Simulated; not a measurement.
Single-point calculation of LuSi₂

The run: single-point calculation of LuSi₂ (P6/mmm, 3 atoms in the cell). Method and program: DFT, PBEsol, plane waves, PAW.

The structure was built on a prototype by a generator; it need not be a known phase.

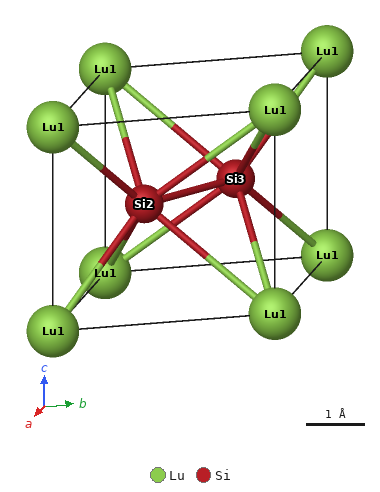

**Figure 1.** The structure (ball-and-stick view of the cell of the calculation, set on other vectors, seen slightly off an axis; atoms are numbered from 1 in the order of the input). Near neighbours in the crystal (not all of them lie inside the picture): Lu has 12 Si at 2.98 Å; Si has 6 Lu at 2.98 Å and 3 Si at 2.34 Å.

**What the run reported**

- outcome: refused by the program
- space group (tolerance 0.01 Å): P6/mmm (191)
- hardware: 2 threads of Arm Neoverse V1, 24 GiB of memory available, shared host

**What went wrong**

The input was spoiled on purpose: a misspelt key (`kpoints.mp_grid`). The program refused the input: “YAML parse error: error: line 13 column 3: unknown field `mp_gri`, expected one of mp_grid, list, band_path, initial_grid, further_shifts --> <input>:13:3 | 11 | ecutwfc: 420 12 | kpoints: 13 | mp_gri: { grid: [9, 7, 13] } | ^ unknown field `mp_gri`, expected one of mp_grid, list, band_path, initial_grid, …”

**The input**
```yaml
crystal:
  lattice:
    - [4.0564732917, 0.0, 0.0]
    - [-2.0282366458, 5.09370307, 0.0]
    - [2.0282366458, 2.4228408105, 2.5438305921]
  atoms:
    - { symbol: Lu, position: [0.0, 0.0, 0.0] }
    - { symbol: Si, position: [0.8333333333, 0.5, 0.8333333333] }
    - { symbol: Si, position: [0.1666666667, 0.5, 0.1666666667] }
basis:
  ecutwfc: 420
kpoints:
  mp_gri: { grid: [9, 7, 13] }
hamiltonian:
  xc: pbesol
scf:
  occupations: { method: gaussian, width: 0.1 }
  max_iter: 75
output:
  forces: true
  eigenvalues: true
  stress: true
```

Launch command:
```bash
dft run input.yaml --threads 2 --pin off --max-ram 5632MiB --backend cpu --events-out ev --progress --plain --runs-dir out
```

**What the program printed**
```
Error: YAML parse error: error: line 13 column 3: unknown field `mp_gri`, expected one of mp_grid, list, band_path, initial_grid, further_shifts
  --> <input>:13:3
   |
11 |   ecutwfc: 420
12 | kpoints:
13 |   mp_gri: { grid: [9, 7, 13] }
   |   ^ unknown field `mp_gri`, expected one of mp_grid, list, band_path, initial_grid, further_shifts
14 | hamiltonian:
15 |   xc: pbesol
   |
```

Time and hardware: the run behind this (3 atoms in its input) lasted 0.02 s of wall time on 2 threads of Arm Neoverse V1. The machine was shared, and the program was a development build.
